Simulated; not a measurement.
**Band gap of CsH (rocksalt (001) film, 2 layers) from density functionals to GW**

Aim: the gap of CsH (rocksalt (001) film, 2 layers) at several levels of theory on one structure, with the time that each takes.

Program: an electronic-structure code. Level of theory: density functionals, hybrids and G0W0, plane waves, PAW. Results are calculated unless marked as measured.

## (1) Set-up

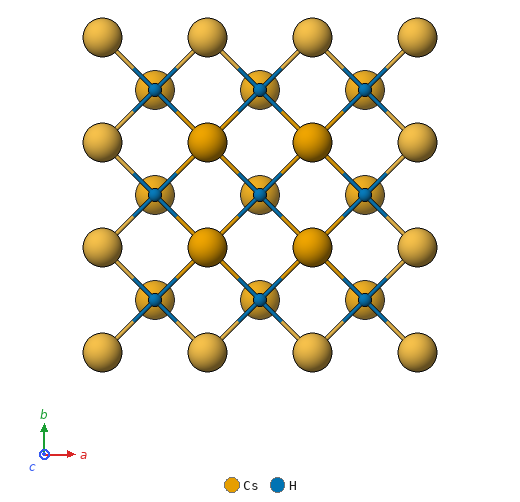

Start, viewed from above; caesium orange, hydrogen blue. 2×2×1 cells are drawn. Some periodic images of atoms are drawn too.

The cell holds 4 atoms: 2 Cs and 2 H. Its edges and angles: a = 4.509 Å, b = 4.509 Å, c = 29.300 Å, α = 90.0°, β = 90.0°, γ = 90.0°. It derives from CsH. Vacuum lies along c.

The structure was relaxed with LDA (ions only). The runs that relaxed it are not among those shown. Spin-orbit coupling is left out unless a step names it. The default PAW set here is soft_2. Its files were made with PBE. The Coulomb interaction is cut off across the vacuum.

## (2) LDA on the 4×4×1 mesh

Levels along a band path and on the mesh show where this functional puts the band edges.

This step: DFT, LDA, plane waves, PAW.

File input.yaml:

```yaml
crystal:
  lattice:
    - [4.5085128368, 0.0, 0.0]
    - [0.0, 4.5085128368, 0.0]
    - [0.0, 0.0, 29.3]
  atoms:
    - { symbol: Cs, position: [0.0, 0.0, 0.4478835981] }
    - { symbol: H, position: [0.5, 0.5, 0.4520968075] }
    - { symbol: Cs, position: [0.5, 0.5, 0.5521164019] }
    - { symbol: H, position: [0.0, 0.0, 0.5479031925] }
  periodic: [true, true, false]
kpoints:
  mp_grid: { grid: [4, 4, 1] }
  band_path:
    path: [[0, 0, 0], [0.5, 0, 0], [0.5, 0.5, 0], [0, 0.5, 0], [0, 0, 0]]
    npoints: 10
hamiltonian:
  xc: lda
scf:
  occupations: { method: fermi_dirac, width: 0.02 }
  n_extra_bands: 5
output:
  eigenvalues: true
  forces: true
  stress: true
  write_density: true
  write_potential: true
  elf: true
  volumetric_format: npy
```

Launch:

```bash
> dft run input.yaml --threads 4 --pin off --max-ram 17510MiB --backend cpu --events-out ev --progress --plain --runs-dir out
```

Numbers of over 12 decimals in the logs are rounded to 6 here.

What it wrote:

```text
scf.n_extra_bands = 5 over 10 filled bands (N_el = 20.0): the run solves 15 bands
Engine: dft, aarch64-unknown-linux-gnu
Pseudopotentials: kind: paw
Pseudopotential: Cs, paw, valence charge 9, recommended cutoff 420 eV (normal), Cs.paw
Pseudopotential: H, paw, valence charge 1, recommended cutoff 420 eV (normal), H.paw
Functional definition: SPW92
  exchange = slater_x
  correlation = pw_c
Crystal: 4 atoms, lattice volume = 595.572 Å³
Basis set: ecut = 420 eV, 11681 PW (Γ)
Bands: 15, of which v1, the nominal top of the filled ones, is band 10 counted from 1 (9 counted from 0)
Symmetry: 16 space group operations
Space group: P4/nmm (ITA 129), of the structure as read, at distance tolerance 8.4e-5 Å
k-points: 6 of 16
Non-local potential: Cs, projectors of the file, l = 0: 3, l = 1: 2, l = 2: 2, l = 3: 2
Non-local potential: H, projectors of the file, l = 0: 2, l = 1: 1
PAW form: soft (Blöchl's): semilocal exchange-correlation on the pseudo side does not see the compensation charge
PAW frozen core: Cs, regenerated for the run's functional, and the local potential with it (the file was generated under x = pbe(κ = 0.804, μ = 0.219515), c = pbe(β = 0.066725))
PAW one-centre angular grid: Cs, 194 points (default); XC on 64 Gauss nodes
PAW one-centre angular grid: H, 110 points (default); XC on 64 Gauss nodes
Initial density: superposition of atomic densities (neutral atoms: chi_scale 0, normalization atom), corrected by the library's trained network
Initial wavefunctions: pseudopotential atomic-orbital guess
Functional: x = slater, c = lda
SCF iter   1: F=—  HF=-11041.447649 eV  |F-HF|=—  |Δ(HF+E_count)|=         —  Δρ=3.44e-3  dr2=7.70e-2  ethr=1.77e-3  ⟨swp⟩=13.7  Hψ=893  notcnv=0
preconditioner: auto → Resta (q_TF=auto, 1.550 Å⁻¹)  ε∞=1.4  [insulator: Δε(μ)=2.342 eV  Ē_g=9.945 eV  σ=0.020 eV  W_gap=1.00  n_scr=42 (ndim 8)  ℏωp=6.1 eV  f_vac=0.742  D(μ)=0.00/eV (n_scr^D=0)  ε∞_Penn≈1.4  vacuum switching on, ρ_ref=7.2e-3 e/Å³]
SCF iter   2: F=—  HF=-11041.422358 eV  |F-HF|=—  |Δ(HF+E_count)|=   2.53e-2  Δρ=7.65e-4  dr2=2.85e-3  ethr=3.85e-4  ⟨swp⟩=2.2  Hψ=171  notcnv=0  defer=4
SCF iter   3: F=—  HF=-11041.422490 eV  |F-HF|=—  |Δ(HF+E_count)|=   1.33e-4  Δρ=2.08e-4  dr2=2.59e-4  ethr=1.43e-5  ⟨swp⟩=3.2  Hψ=183  notcnv=0  defer=6
SCF iter   4: F=—  HF=-11041.422830 eV  |F-HF|=—  |Δ(HF+E_count)|=   3.40e-4  Δρ=6.70e-5  dr2=4.05e-5  ethr=1.30e-6  ⟨swp⟩=3.8  Hψ=205  notcnv=0  defer=6
SCF iter   5: F=—  HF=-11041.422838 eV  |F-HF|=—  |Δ(HF+E_count)|=   7.84e-6  Δρ=1.84e-5  dr2=2.70e-6  ethr=2.02e-7  ⟨swp⟩=2.0  Hψ=147  notcnv=0  defer=6
SCF iter   6: F=—  HF=-11041.422837 eV  |F-HF|=—  |Δ(HF+E_count)|=   8.62e-7  Δρ=7.65e-6  dr2=4.96e-7  ethr=1.35e-8  ⟨swp⟩=2.8  Hψ=163  notcnv=0  defer=6
SCF iter   7: F=-11041.422837 eV  HF=-11041.422837 eV  |F-HF|=2.71e-9  |Δ(HF+E_count)|=   1.19e-7  Δρ=7.01e-7  dr2=3.63e-9  ethr=5.00e-10  ⟨swp⟩=21.3  Hψ=889  notcnv=0
SCF 1 converged in 7 iterations: F = -11041.422837 eV  dr2 = 3.63e-9
[...]
NSCF: frozen V_eff on 41 k-points
WARN: The output density's exchange-correlation potential varies sharply where the density is thin. Do not read a vacuum level from v_tot or v_xc, or from such a field of the output density. On a cell that repeats whose density bears no net charge and no dipole along the vacuum's axis use v_es (v_loc + v_h of the components); under efield.dipole_correction with no amplitude use v_es + v_field, which holds any externa [...]
SCF converged after 7 iterations
Free energy (F): -11041.422837 eV
Harris-Foulkes:  -11041.422837 eV  (|F-HF|=2.71e-9)
Internal energy: -11041.422837 eV  (E = F + TS)
E sigma→0 (E₀):  -11041.422837 eV
Fermi energy:    -2.117649 eV
--- Per-component energies (eV) ---
  E_band       = -253.929954
  E_kinetic    = 309.154319
  E_local      = -10289.623432  (includes V_loc(G=0)·N_el)
  E_nonlocal   = 67.528959
  E_hartree    = 4990.562500
  E_xc         = -362.142385
  E_vxc        = -274.798629  (∫ρ·V_xc dr)
  E_paw        = -9806.546160  (= ΣΔE_a)
  E_vpaw       = -47.315641  (= ΣTr[D̂ρ^β])
  E_aug_tail   = -0.002021  (compensation charges beyond the density's cutoff)
  E_ewald      = 4049.104272
  E_core_change = 0.541113  (= ΣΔE_core)
  E_smearing   = -0.000000  (= −TS)
  E_closure    = -0.000000  (closes the sum)
  Σ components = -11041.422837   (vs F -11041.422837, Δ=0.00e0)
--- Forces (eV/Å), atoms counted from 1 ---
  atom   1  Cs     0.00000000     0.00000000     0.00310356
  atom   2  H     -0.00000000     0.00000000     0.00613457
  atom   3  Cs     0.00000000     0.00000000    -0.00310356
  atom   4  H     -0.00000000     0.00000000    -0.00613457
  max |Σ_I F_I| component: 3.16e-30 eV/Å
--- 2D stress c σ (N/m, compression-positive) ---
       -1.119267       0.000000       0.000000
        0.000000      -1.119267       0.000000
        0.000000       0.000000       0.000000
  P = ½ c Tr σ = -1.1193 N/m
--- Band table (eV; the first three rows and the last of 6) ---
  k-point 0: bands = [... 6 lower, -11.2863, -11.2863, -4.6877, -4.2786, -0.8594 (-0.8601°), -0.5467 (-0.5499°), -0.0495 (-0.0494°), 0.4873, ... 1 higher]
  k-point 1: bands = [... 6 lower, -11.4133, -11.2895, -4.1391, -3.8350, -0.7472 (-0.7473°), -0.2030 (-0.2047°), 0.1848 (0.1815°), 0.4342, ... 1 higher]
  k-point 2: bands = [... 6 lower, -11.3294, -11.3294, -3.3991, -3.3991, -0.8029, -0.8029, 0.4415, 0.4415, ... 1 higher]
  k-point 5: bands = [... 6 lower, -11.6009, -11.6009, -4.1320, -4.1320, 0.1356, 0.1356, 1.4772, 1.4772, ... 1 higher]
  ° read free of the cell's end (the report's vacuum.weakly_bound_levels)
```

The job ended after 4.6 s (4 threads of Arm Neoverse V2, shared host; peak memory 0.71 GiB).

The column dr2 measures how far the density is from self-consistency, as an energy; F and HF (Harris–Foulkes) agree once it is small.

This step gave:

```yaml
filled_bands: 10
gap: 2.530 eV
valence_top_at: k = (0.450, 0.000, 0.000)
conduction_bottom_at: k = (0.450, 0.000, 0.000)
least_direct_gap: 2.530 eV
cell_height: 29.30 Å
thickness_between_outer_atoms: 3.054 Å
ionisation_potential_top_face: 3.392 eV
electron_affinity_top_face: 0.8619 eV
```

Over mesh and path the gap is 2.530 eV, direct, at k = (0.450, 0.000, 0.000). On the 4×4×1 mesh alone the same run gives 2.540 eV, so that mesh misses an edge of LDA: 2.540 − 2.530 = +0.010 eV. The program's warnings for this run: xc potential rough in thin density.

## (3) LDA+SOC on the 4×4×1 mesh

This run has two-component orbitals with spin-orbit coupling.

This step: DFT, LDA with spin-orbit coupling, plane waves, PAW.

input.yaml, the sections that differ from step 2:

```yaml
kpoints:
  mp_grid: { grid: [4, 4, 1] }
  band_path:
    path:
      - [0.0, 0.0, 0.0]
      - [0.5, 0.0, 0.0]
      - [0.5, 0.5, 0.0]
      - [0.0, 0.5, 0.0]
      - [0.45, 0.0, 0.0]
    npoints: 1
scf:
  occupations: { method: fixed }
  n_extra_bands: 10
magnetization:
  noncollinear: true
  spin_orbit: true
output:
  eigenvalues: true
  forces: true
  stress: true
# crystal, hamiltonian: as in step 2
```

What it wrote:

```text
[...]
non-collinear run that drives no moment, with spin-orbit: no starting moment large enough to seed its density (crystal.atoms[].spin), no starting occupations that ask for one, no magnetisation constraint and no magnetic field, so the semilocal B_xc is pinned to zero
Crystal: 4 atoms, lattice volume = 595.572 Å³
Basis set: ecut = 420 eV, 11681 PW (Γ)
Bands: 30, of which v1, the nominal top of the filled ones, is band 20 counted from 1 (19 counted from 0)
Symmetry: 16 space group operations + 16 with time reversal
[...]
k-points: 6 of 16
Projection manifold: j_resolved (fully-relativistic pseudo-atomic orbitals)
[...]
atom   3  Cs     0.00000000     0.00000000    -0.00353991
  atom   4  H      0.00000000     0.00000000    -0.00670180
  max |Σ_I F_I| component: 8.67e-19 eV/Å
--- 2D stress c σ (N/m, compression-positive) ---
       -1.124842       0.000000       0.000000
        0.000000      -1.124842       0.000000
        0.000000       0.000000       0.000000
  P = ½ c Tr σ = -1.1248 N/m
--- Band table (eV; the first three rows and the last of 6) ---
  k-point 0: bands = [... 16 lower, -4.6889, -4.6889, -4.2806, -4.2806, -0.8621 (-0.8628°), -0.8621 (-0.8628°), -0.5502 (-0.5533°), -0.5502 (-0.5533°), ... 6 higher]
  k-point 1: bands = [... 16 lower, -4.1394, -4.1394, -3.8370, -3.8370, -0.7496 (-0.7497°), -0.7496 (-0.7497°), -0.2086 (-0.2103°), -0.2086 (-0.2103°), ... 6 higher]
  k-point 2: bands = [... 16 lower, -3.4006, -3.4006, -3.4006, -3.4006, -0.8043, -0.8043, -0.8043, -0.8043, ... 6 higher]
  k-point 5: bands = [... 16 lower, -4.1351, -4.1351, -4.1351, -4.1351, 0.1325, 0.1325, 0.1325, 0.1325, ... 6 higher]
  ° read free of the cell's end (the report's vacuum.weakly_bound_levels)
[key lines of the parts left out:]
SCF converged after 8 iterations
Magnetization: |M| = 0.0000 μB,  M = (+0.0000, +0.0000, +0.0000) μB
Free energy (F): -11049.627605 eV
Fermi energy:    -3.400635 eV
```

Run time: 14 s. Hardware: 4 threads; peak memory 1.6 GiB.

Numbers from this step:

| Quantity | Value |
| --- | --- |
| gap | 2.531 eV |
| valence top at | k = (0.450, 0.000, 0.000) |
| conduction bottom at | k = (0.450, 0.000, 0.000) |
| least direct gap | 2.531 eV |
| cell height | 29.30 Å |
| thickness between outer atoms | 3.054 Å |
| ionisation potential (top face) | 3.394 eV |
| electron affinity (top face) | 0.8634 eV |

Over mesh and listed points the gap is 2.531 eV, direct, at k = (0.450, 0.000, 0.000). On the 4×4×1 mesh alone the same run gives 2.539 eV, so that mesh misses an edge of LDA+SOC: 2.539 − 2.531 = +0.008 eV. LDA+SOC against LDA: 2.531 − 2.530 = +0.001 eV, with the same mesh, set of files (read in its fully relativistic form for the spin-orbit run) and cutoff, and both edges at the same k points. The spin-orbit run sees mesh and listed points alone, so its gap is an upper bound: the coupling can move an edge off these points, and the change over the zone, its sign included where it is small, is not known.

## (4) HSE06 on the 4×4×1 mesh

HSE06 mixes in a quarter of exact exchange at short range.

This step: DFT, HSE06, plane waves, PAW.

Changes to input.yaml since step 3:

```diff
@@ -22,12 +22,7 @@
 hamiltonian:
-  xc: lda
+  xc: hse06
 scf:
   occupations: { method: fixed }
-  n_extra_bands: 10
-magnetization:
-  noncollinear: true
-  spin_orbit: true
+  n_extra_bands: 5
 output:
   eigenvalues: true
-  forces: true
-  stress: true
```

What it wrote:

```text
[...]
davidson cushion auto → on  (no smearing: the cushion is to keep the highest requested band from converging to the state above it; pin scf.eigensolver.cushion to override)
Crystal: 4 atoms, lattice volume = 595.572 Å³
Basis set: ecut = 420 eV, 11681 PW (Γ)
Bands: 15, of which v1, the nominal top of the filled ones, is band 10 counted from 1 (9 counted from 0)
Symmetry: 16 space group operations
[...]
k-points: 6 of 16
[...]
k-point 0: bands = [... 6 lower, -12.1018, -12.1018, -5.0032, -4.6661, -0.5913, -0.3789, 0.5842, 0.6918, ... 1 higher]
  k-point 1: bands = [... 6 lower, -12.2287, -12.1052, -4.4623, -4.2218, -0.3200, 0.0125, 0.8194, 1.1019, ... 1 higher]
  k-point 2: bands = [... 6 lower, -12.1453, -12.1453, -3.7924, -3.7924, -0.0110, -0.0110, 0.9820, 0.9820, ... 1 higher]
  k-point 5: bands = [... 6 lower, -12.4135, -12.4135, -4.5401, -4.5401, 0.9945, 0.9945, 2.1122, 2.1122, ... 1 higher]
  the weakly bound empty levels are not read free of the cell's end (exact_exchange)
[key lines of the parts left out:]
Free energy (F): -11383.694196 eV
Fermi energy:    -3.792413 eV
```

The job ended after 62 s (4 threads; peak memory 2 GiB).

Numbers from this step:

```
gap                             : 3.201 eV
valence top at                  : X
conduction bottom at            : Γ
least direct gap                : 3.694 eV
ionisation potential (top face) : 3.792 eV
electron affinity (top face)    : 0.5912 eV
exact-exchange fraction         : 0.25
```

Over mesh and listed points the gap is 3.201 eV, from k = (0.500, 0.000, 0.000) to k = Γ. The least direct gap found is 3.694 eV, at k = (0.450, 0.000, 0.000). HSE06 against LDA: 3.201 − 2.530 = +0.671 eV. Mesh, set of files and cutoff are the same, but the valence top and conduction bottom lie at other k points, so this need not be the shift of one pair of states.

## (5) G0W0@LDA, 4×4×1 mesh, 408 empty bands, screening to 45 eV

G0W0 replaces the xc potential by a self-energy built once from the orbitals of the start. Levels are corrected in the window of bands that the input names, at points of the mesh.

This step: G0W0 on LDA, plane waves, PAW.

File input.yaml:

```yaml
crystal:
  lattice:
    - [4.5085128368, 0.0, 0.0]
    - [0.0, 4.5085128368, 0.0]
    - [0.0, 0.0, 29.3]
  atoms:
    - { symbol: Cs, position: [0.0, 0.0, 0.4478835981] }
    - { symbol: H, position: [0.5, 0.5, 0.4520968075] }
    - { symbol: Cs, position: [0.5, 0.5, 0.5521164019] }
    - { symbol: H, position: [0.0, 0.0, 0.5479031925] }
  periodic: [true, true, false]
kpoints:
  mp_grid: { grid: [4, 4, 1] }
hamiltonian:
  xc: lda
scf:
  occupations: { method: fixed }
  convergence: { dr2_threshold: 1.0e-10 }
gw:
  n_empty_bands: 408
  ecut_chi: 45.0
  qp_bands: [v2, c2]
  qp_kpoints: band_edges
  screening: { model: contour_deformation }
```

What it wrote:

```text
[...]
Crystal: 4 atoms, lattice volume = 595.572 Å³
Basis set: ecut = 420 eV, 11681 PW (Γ)
Bands: 14, of which v1, the nominal top of the filled ones, is band 10 counted from 1 (9 counted from 0)
Symmetry: 16 space group operations
[...]
k-points: 6 of 16
[...]
2     9     -3.3991   -13.6934     1.9078   -10.4682  0.7533    -4.7815    -4.7166  root
[...]
4     9     -3.7886   -13.2478     2.0145    -9.9055  0.7429    -5.1953    -5.1164  root
     4    10     -3.7886   -13.2478     2.0145    -9.9055  0.7429    -5.1953    -5.1164  root
     4    11     -0.1384    -3.2918    -2.6741    -7.2793  0.8284     1.2297     1.1750  root
     4    12     -0.1384    -3.2918    -2.6741    -7.2793  0.8284     1.2297     1.1750  root
[key lines of the parts left out:]
SCF converged after 9 iterations
Free energy (F): -11041.422837 eV
Fermi energy:    -3.399089 eV
```

The job ended after 82 s (4 threads; peak memory 3.3 GiB; 5.2 min of CPU time).

Numbers from this step:

```
bands summed                                    : 418
plane waves in the screening matrix             : 437
G0W0 gap over the corrected points              : 4.572 eV
k of the valence top                            : 0, -0.5, 0
k of the conduction bottom                      : 0, 0, 0
starting gap on the mesh                        : 2.540 eV
Z at the valence top                            : 0.7533
Z at the conduction bottom                      : 0.8849
least direct G0W0 gap over the corrected points : 5.186 eV
```

Over 5 of 6 irreducible mesh points the G0W0 gap is 4.572 eV, from k = (0.000, -0.500, 0.000) to k = Γ. The LDA gap of this run on the mesh is 2.540 eV. The two states that bound the G0W0 gap lie that far apart at the start, so the correction of the gap is 4.572 − 2.540 = +2.032 eV. The program marks 1 of the 20 corrected levels as in doubt (energies apart), neither edge state among them.

## (6) Gap and time by level

Each gap is the least one over the points named; times are wall times on shared hosts, not benchmarks. A G0W0 time includes the run's own self-consistent start. Runs with listed points see these and the mesh alone, so an edge that moves elsewhere is missed. Rows marked * are further runs, not shown as steps, whose inputs differ from the G0W0 step on the same start in the columns given; solver thresholds can differ too. Symmetry makes (0.500, 0.000, 0.000) and (0.000, -0.500, 0.000) one point.

```
    level   mesh       files, cutoff  bands summed, screening                          points  gap (eV)             valence top      conduction bottom  least direct gap (eV)   time
      LDA  4×4×1  soft_2 PAW, 420 eV                        -                   mesh and path     2.530   (0.450, 0.000, 0.000)  (0.450, 0.000, 0.000)                  2.530  4.6 s
  LDA+SOC  4×4×1  soft_2 PAW, 420 eV                        -          mesh and listed points     2.531   (0.450, 0.000, 0.000)  (0.450, 0.000, 0.000)                  2.531   14 s
    HSE06  4×4×1  soft_2 PAW, 420 eV                        -          mesh and listed points     3.201   (0.500, 0.000, 0.000)                      Γ                  3.694   62 s
G0W0@LDA*  4×4×1  soft_2 PAW, 420 eV               179, 25 eV   all 6 irreducible mesh points     4.443  (0.000, -0.500, 0.000)                      Γ                  5.120   23 s
 G0W0@LDA  4×4×1  soft_2 PAW, 420 eV               418, 45 eV  5 of 6 irreducible mesh points     4.572  (0.000, -0.500, 0.000)                      Γ                  5.186   82 s
```

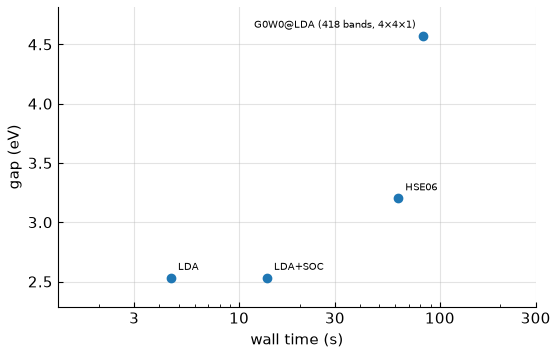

Gap against wall time for the runs shown as steps.

## (7) Summary of results

| Item | Value |
| --- | --- |
| LDA, over mesh and path | 2.530 eV |
| LDA+SOC, over mesh and listed points | 2.531 eV |
| HSE06, over mesh and listed points | 3.201 eV |
| G0W0@LDA (418 bands, 4×4×1), over 5 of 6 irreducible mesh points | 4.572 eV |
| known limits | finite bands, screening cutoff and k mesh; no spin-orbit coupling in G0W0; screening cutoff under 40 eV in some runs |

The rows run from 2.530 eV (LDA) to 4.572 eV (G0W0@LDA (418 bands, 4×4×1)). They differ in bands and screening cutoff of G0W0 and the points over which the gap was sought as well as in level, so only pairs that share these are like for like. LDA+SOC against LDA: 2.531 − 2.530 = +0.001 eV, with the same mesh, set of files (read in its fully relativistic form for the spin-orbit run) and cutoff, and both edges at the same k points. The spin-orbit run sees mesh and listed points alone, so its gap is an upper bound: the coupling can move an edge off these points, and the change over the zone, its sign included where it is small, is not known. G0W0@LDA (418 bands, 4×4×1) moves the gap of its own start on the mesh by 4.572 − 2.540 = +2.032 eV, between the same two levels. Over mesh and path, LDA puts the valence top at k = (0.450, 0.000, 0.000) and conduction bottom at k = (0.450, 0.000, 0.000), where no G0W0 correction was computed. The G0W0 gap over the whole zone is therefore not known from this run; at its settings it can only be equal to or under the 4.572 eV found, and no correction is carried over from another point. For the start itself the gap is 2.530 eV over mesh and path and 2.540 eV on the mesh of the G0W0 run. What spin-orbit coupling does to the G0W0 levels was not computed, so no sum with the G0W0 gap is formed. For G0W0@LDA: from 179 bands and 25 eV to 418 bands and 45 eV the gap moves by 4.572 − 4.443 = +0.129 eV; bands and screening cutoff rise together, so their parts are not told apart. Two runs can't test a law of convergence, so the limit is not known. For G0W0@LDA (418 bands, 4×4×1): the program marks 1 of the 20 corrected levels as in doubt (energies apart), neither edge state among them. The G0W0 runs are scalar-relativistic. No pair of G0W0 runs that differ in the mesh alone is shown (4×4×1 is a supercell whose nearest images lie 18 Å apart), so the error from the mesh is not known here. G0W0 is shown with one set of atomic data (soft_2 PAW), so the error from the files is not known here. A screening cutoff under 40 eV is crude: G0W0@LDA with 179 bands at 25 eV.

[Paths, hosts, dates, memory and timing lines, banners, echoed tables and standing remarks are left out of the program output.]

[Logs are printed without paths, hosts, clocks, repeated set-up lines and the standing remarks that a program may print on its own settings, such as how far it seeks lower states.]

[Runs of the session that timed out or met a known fault of the program may be left out.]

[Cells called generated may have been cut or substituted from an entry of the Crystallography Open Database or the Materials Project.]

[Hosts, paths, dates, database ids (printed as entryN), source tags and the programs' standing remarks are cut or masked in the printed files.]
